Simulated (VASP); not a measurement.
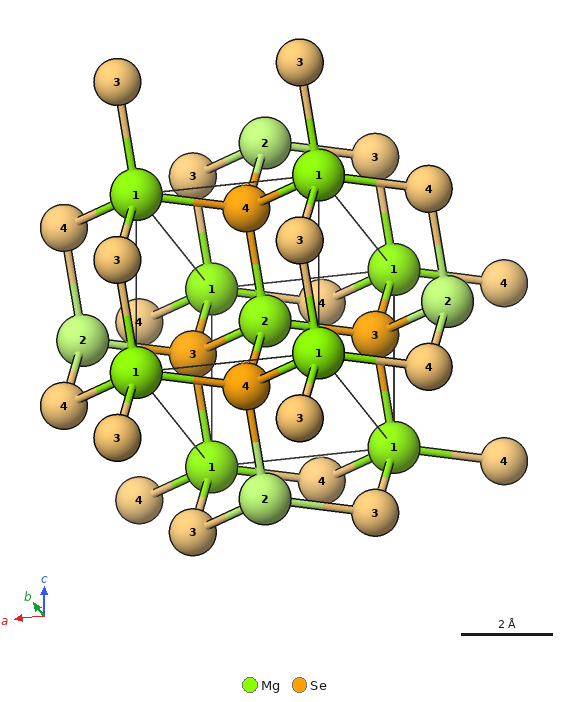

Figure 1. The structure as given in the input (ball-and-stick view of the cell of the calculation, seen at an oblique angle; neighbours outside the cell are drawn fainter; atoms are numbered from 1 in the order of the input). Near neighbours in the crystal (not all of them lie inside the picture): Mg has 4 Se at 2.56 to 2.57 Å; Se has 4 Mg at 2.56 to 2.57 Å.

## Geometry relaxation, with input and output: MgSe (part 1 of 2)

MgSe (4 atoms in the cell), computed with Kohn-Sham DFT of a periodic cell, PBEsol, VASP PAW PBE potentials, recommended, no spin polarisation (VASP 6.6.1).

The structure was built on a prototype by a generator; it need not be a known phase.

**OSZICAR**
```
N       E                     dE             d eps       ncg     rms          rms(c)
DAV:   1     0.725882051205E+02    0.72588E+02   -0.64309E+03  1152   0.118E+03
DAV:   2    -0.100410940362E+02   -0.82629E+02   -0.76989E+02  1652   0.160E+02
DAV:   3    -0.166451306179E+02   -0.66040E+01   -0.65622E+01  1452   0.531E+01
DAV:   4    -0.167343733720E+02   -0.89243E-01   -0.89206E-01  1408   0.732E+00
DAV:   5    -0.167354106641E+02   -0.10373E-02   -0.10372E-02  1428   0.817E-01    0.414E+00
RMM:   6    -0.160869265374E+02    0.64848E+00   -0.10097E+00  1152   0.470E+00    0.246E+00
RMM:   7    -0.160128859494E+02    0.74041E-01   -0.78672E-01  1152   0.419E+00    0.128E+00
RMM:   8    -0.160218618617E+02   -0.89759E-02   -0.12322E-01  1152   0.186E+00    0.558E-01
RMM:   9    -0.160109478208E+02    0.10914E-01   -0.26864E-02  1152   0.867E-01    0.104E-01
RMM:  10    -0.160122743425E+02   -0.13265E-02   -0.10295E-02  1152   0.505E-01    0.198E-01
RMM:  11    -0.160114440962E+02    0.83025E-03   -0.15640E-03  1152   0.228E-01    0.622E-02
RMM:  12    -0.160113917453E+02    0.52351E-04   -0.38614E-04  1152   0.111E-01    0.139E-02
RMM:  13    -0.160113969498E+02   -0.52045E-05   -0.98851E-05  1152   0.557E-02    0.103E-02
RMM:  14    -0.160113946936E+02    0.22562E-05   -0.62322E-06  1152   0.186E-02    0.616E-03
RMM:  15    -0.160113944555E+02    0.23810E-06   -0.42777E-06  1152   0.111E-02    0.227E-03
RMM:  16    -0.160113942815E+02    0.17395E-06   -0.32409E-07   964   0.388E-03    0.110E-03
RMM:  17    -0.160113943623E+02   -0.80792E-07   -0.42247E-07  1042   0.316E-03
   1 F= -.16011394E+02 E0= -.16011394E+02  d E =-.160114E+02
       N       E                     dE             d eps       ncg     rms          rms(c)
DAV:   1    -0.160118240585E+02   -0.42978E-03   -0.14627E-02  1480   0.764E-01    0.730E-02
RMM:   2    -0.160117035071E+02    0.12055E-03   -0.62469E-04  1152   0.179E-01    0.324E-02
RMM:   3    -0.160116582820E+02    0.45225E-04   -0.21081E-04  1152   0.899E-02    0.110E-02
RMM:   4    -0.160116583639E+02   -0.81847E-07   -0.19066E-05  1152   0.336E-02    0.898E-03
RMM:   5    -0.160116587728E+02   -0.40890E-06   -0.77626E-06  1152   0.179E-02    0.351E-03
RMM:   6    -0.160116581530E+02    0.61978E-06   -0.20769E-06  1152   0.860E-03    0.240E-03
RMM:   7    -0.160116581531E+02   -0.13279E-09   -0.22162E-07   810   0.341E-03
   2 F= -.16011658E+02 E0= -.16011658E+02  d E =-.263791E-03
       N       E                     dE             d eps       ncg     rms          rms(c)
DAV:   1    -0.160116676975E+02   -0.95445E-05   -0.35598E-04  1412   0.119E-01    0.113E-02
RMM:   2    -0.160116647502E+02    0.29473E-05   -0.15296E-05  1152   0.280E-02    0.505E-03
RMM:   3    -0.160116637268E+02    0.10234E-05   -0.51668E-06  1152   0.141E-02    0.175E-03
RMM:   4    -0.160116637934E+02   -0.66645E-07   -0.46714E-07  1118   0.527E-03
   3 F= -.16011664E+02 E0= -.16011664E+02  d E =-.269431E-03
```

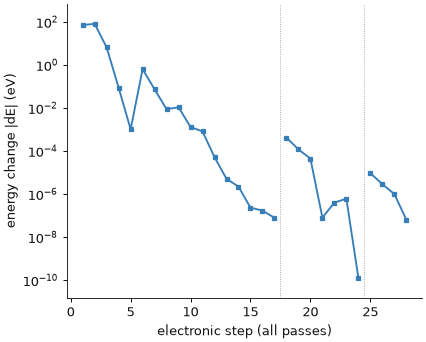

Figure 2. Convergence of the self-consistent field: energy change |dE| against the electronic step. Each stretch between dotted lines is the SCF of one geometry step of a relaxation. The 3 ionic steps take 4 to 17 electronic steps each. The density is held fixed in the first few steps, and dE rises again when its update begins.

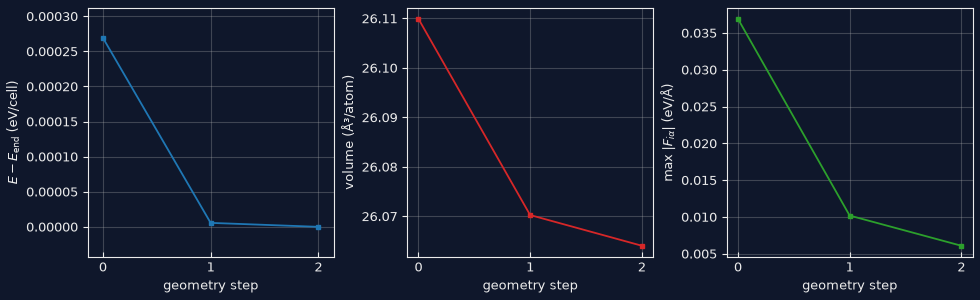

Figure 3. Progress of the relaxation, step by step (steps are counted from 0). Over 2 geometry steps the energy falls by 0.3 meV per cell of the calculation. The largest force component goes from 0.037 to 0.0061 eV/Å. No atom moves by more than 0.005 Å relative to the cell. The volume changes by −0.2 %, with a stays at 4.187 Å, b stays at 5.921 Å, c 4.213 → 4.206 Å (−0.2 %). Among the contacts that change: Mg1–Se3 2.575 → 2.569 Å. The space group stays Imm2 (No. 44). (Atoms are counted from 1 in the order of the input.)

**Parts of OUTCAR**
```
PREC = Accurate
   ENCUT = 600
   EDIFF = 1E-7
   ISMEAR = 0
   LREAL = False
   LASPH = True
   NELM = 80
   ISIF = 3
   GGA = PS
   IBRION = 2
   NSW = 40
   EDIFFG = -0.01

 ion  position               nearest neighbor table
   1  0.000  0.000  0.000-   4 2.56   4 2.56   3 2.57   3 2.57
   2  0.500  0.500  0.500-   3 2.56   3 2.56   4 2.57   4 2.57
   3  0.000  0.250  0.500-   2 2.56   2 2.56   1 2.57   1 2.57
   4  0.500  0.750  0.000-   1 2.56   1 2.56   2 2.57   2 2.57

  LATTYP: Found a simple orthorhombic cell.
 ALAT       =     4.1867114257
 B/A-ratio  =     1.0063093292
 C/A-ratio  =     1.4142135624

  Lattice vectors:

 A1 = (  -4.1867114257,   0.0000000000,   0.0000000000)
 A2 = (   0.0000000000,   0.0000000000,   4.2131267663)
 A3 = (   0.0000000000,   5.9209040800,   0.0000000000)

Analysis of symmetry for initial positions (statically):
=====================================================================
 Subroutine PRICEL returns following result:

  LATTYP: Found a body centered orthorhombic cell.
 ALAT       =     4.1867114257
 B/A-ratio  =     1.0063093292
 C/A-ratio  =     1.4142135624

  Lattice vectors:

 A1 = (   2.0933557128,   2.9604520400,   2.1065633831)
 A2 = (  -2.0933557128,   2.9604520400,  -2.1065633831)
 A3 = (  -2.0933557129,  -2.9604520400,   2.1065633831)

   2 primitive cells build up your supercell.

 Routine SETGRP: Setting up the symmetry group for a
 simple orthorhombic supercell.

 Subroutine GETGRP returns: Found  4 space group operations
 (whereof  4 operations were pure point group operations)
 out of a pool of  8 trial point group operations.

The static configuration has the point symmetry C_2v.

Analysis of symmetry for dynamics (positions and initial velocities):
=====================================================================
 Subroutine PRICEL returns following result:

  LATTYP: Found a body centered orthorhombic cell.
 ALAT       =     4.1867114257
 B/A-ratio  =     1.0063093292
 C/A-ratio  =     1.4142135624

  Lattice vectors:

 A1 = (   2.0933557128,   2.9604520400,   2.1065633831)
 A2 = (  -2.0933557128,   2.9604520400,  -2.1065633831)
 A3 = (  -2.0933557129,  -2.9604520400,   2.1065633831)

   2 primitive cells build up your supercell.

 Routine SETGRP: Setting up the symmetry group for a
 simple orthorhombic supercell.

 Subroutine GETGRP returns: Found  4 space group operations
 (whereof  4 operations were pure point group operations)
 out of a pool of  8 trial point group operations.

The dynamic configuration has the point symmetry C_2v.

 Subroutine INISYM returns: Found  4 space group operations
 (whereof  4 operations are pure point group operations),
 and found     2 'primitive' translations

----------------------------------------------------------------------------------------

                                     Primitive cell

  volume of cell :      52.2198

  direct lattice vectors                    reciprocal lattice vectors
     2.093355713  2.960452040  2.106563383     0.000000000  0.168893126  0.237353409
    -2.093355713  2.960452040 -2.106563383    -0.238850950  0.168893126 -0.000000000
    -2.093355713 -2.960452040  2.106563383    -0.238850950 -0.000000000  0.237353409

  length of vectors
     4.193330861  4.193330861  4.193330861     0.291310022  0.292531476  0.336728996

  position of ions in fractional coordinates (direct lattice)
     0.000000000  0.000000000  0.000000000
     0.750000000  0.250000000  0.500000000

  ion indices of the primitive-cell ions
   primitive index   ion index
                 1           1
                 2           3

----------------------------------------------------------------------------------------

 KPOINTS: regular mesh

Automatic generation of k-mesh.
 Grid dimensions read from file:
 generate k-points for:    7    5    7

 Generating k-lattice:

  Cartesian coordinates                     Fractional coordinates (reciprocal lattice)
     0.034121564  0.000000000  0.000000000     0.142857143  0.000000000  0.000000000
     0.000000000  0.033778625  0.000000000     0.000000000  0.200000000  0.000000000
     0.000000000  0.000000000  0.033907630     0.000000000  0.000000000  0.142857143

  Length of vectors
     0.034121564  0.033778625  0.033907630

  Shift w.r.t. Gamma in fractional coordinates (k-lattice)
     0.000000000  0.000000000  0.000000000

 Subroutine IBZKPT returns following result:
 ===========================================

 Found     48 irreducible k-points:

 Following reciprocal coordinates:
            Coordinates               Weight
  0.000000  0.000000  0.000000      1.000000
  0.142857  0.000000  0.000000      2.000000
  0.285714  0.000000  0.000000      2.000000
  0.428571  0.000000  0.000000      2.000000
  0.000000  0.200000  0.000000      2.000000
  0.142857  0.200000  0.000000      4.000000
  0.285714  0.200000  0.000000      4.000000
  0.428571  0.200000  0.000000      4.000000
  0.000000  0.400000  0.000000      2.000000
  0.142857  0.400000  0.000000      4.000000
  0.285714  0.400000  0.000000      4.000000
  0.428571  0.400000  0.000000      4.000000
  0.000000  0.000000  0.142857      2.000000
  0.142857  0.000000  0.142857      4.000000
  0.285714  0.000000  0.142857      4.000000
  0.428571  0.000000  0.142857      4.000000
  0.000000  0.200000  0.142857      4.000000
  0.142857  0.200000  0.142857      8.000000
  0.285714  0.200000  0.142857      8.000000
  0.428571  0.200000  0.142857      8.000000
  0.000000  0.400000  0.142857      4.000000
  0.142857  0.400000  0.142857      8.000000
  0.285714  0.400000  0.142857      8.000000
  0.428571  0.400000  0.142857      8.000000
 [... further k-points ...]
   k-points           NKPTS =     48   k-points in BZ     NKDIM =     48   number of bands    NBANDS=     12
   number of dos      NEDOS =    301   number of ions     NIONS =      4
   total plane-waves  NPLWV =  62208
   dimension x,y,z NGX =    36 NGY =   48 NGZ =   36
   dimension x,y,z NGXF=    72 NGYF=   96 NGZF=   72
   ions per type =               2   2
   NGX,Y,Z   is equivalent  to a cutoff of  14.29, 13.48, 14.21 a.u.
   NGXF,Y,Z  is equivalent  to a cutoff of  28.59, 26.95, 28.41 a.u.
 SYSTEM =  unknown system
   PREC   = accura    normal or accurate (medium, high low for compatibility)
   ISTART =      0    job   : 0-new  1-cont  2-samecut
   ICHARG =      2    charge: 1-file 2-atom 10-const
   ISPIN  =      1    spin polarized calculation?
   LNONCOLLINEAR =      F non collinear calculations
   LSORBIT =      F    spin-orbit coupling
   LASPH  =      T    aspherical Exc in radial PAW
   ENCUT  =  600.0 eV  44.10 Ry    6.64 a.u.   8.36 11.83  8.41*2*pi/ulx,y,z
   NELM   =     80;   NELMIN=  2; NELMDL= -5     # of ELM steps
   EDIFF  = 0.1E-06   stopping-criterion for ELM
   LREAL  =      F    real-space projection
   EDIFFG = -.1E-01   stopping-criterion for IOM
   NSW    =     40    number of steps for IOM
   IBRION =      2    ionic relax: 0-MD 1-quasi-New 2-CG
   NFREE  =      1    steps in history (QN), initial steepest desc. (CG)
   ISIF   =      3    stress and relaxation
   ISYM   =      2    0-nonsym 1-usesym 2-fastsym
   POTIM  = 0.5000    time-step for ionic-motion
   TEBEG  =    0.0;   TEEND  =   0.0 temperature during run
   PSTRESS=    0.0 pullay stress
   NELECT =      16.0000    total number of electrons
   NUPDOWN=      -1.0000    fix difference up-down
   EMIN   =  10.00;   EMAX   =-10.00  energy-range for DOS
   EFERMI =   0.00;   METHOD = LEGACY
   ISMEAR =     0;   SIGMA  =   0.02  broadening in eV -4-tet -1-fermi 0-gaus
   EFERMI_NEDOS =   21; number of points for ismear=-14 and -15
   IALGO  =     68    algorithm
   IMIX   =      4    mixing-type and parameters
     AMIX     =   0.40;   BMIX     =  1.00
     AMIX_MAG =   1.60;   BMIX_MAG =  1.00
  volume/ion in A,a.u.               =      26.11       176.20
  Fermi-wavevector in a.u.,A,eV,Ry     =   0.875978  1.655358 10.440249  0.767337
  Thomas-Fermi vector in A             =   1.995724
   LORBIT       =      0    0 simple, 1 ext, 2 COOP (PROOUT), +10 PAW based schemes
   GGA     = PS    functional components
   LHFCALC =     F    Hartree Fock is set to
   AEXX    =    0.0000 exact exchange contribution
   IVDW    =     0    specifies the selected vdW correction
   LEPSILON=     F    determine dielectric tensor
   LRPA    =     F    only Hartree local field effects (RPA)
 conjugate gradient relaxation of ions
 non-spin polarized calculation
 RMM-DIIS sequential band-by-band and
 Gauss-broadening in eV      SIGMA  =   0.02
  energy-cutoff  :      600.00
  volume of cell :      104.44
 maximum number of plane-waves:      3523
 NGX is ok and might be reduce to    36
   NGX = 17   NGY = 23   NGZ = 17

--------------------------------------- Ionic step        1  -------------------------------------------

 number of electron      16.0000000 magnetization

 Free energy of the ion-electron system (eV)
  ---------------------------------------------------
  ext. energy  EPLUGINS =         0.00000000
  ---------------------------------------------------
  free energy    TOTEN  =       -16.01139436 eV
```

Run time: the PBEsol cell relaxation behind this (4 atoms in its input) took 2.4 min on one MPI rank of AMD EPYC 7R13 (Zen 3). Command: `mpirun -np 1 vasp_std > vasp.out`. The host was shared, so the time is rough.
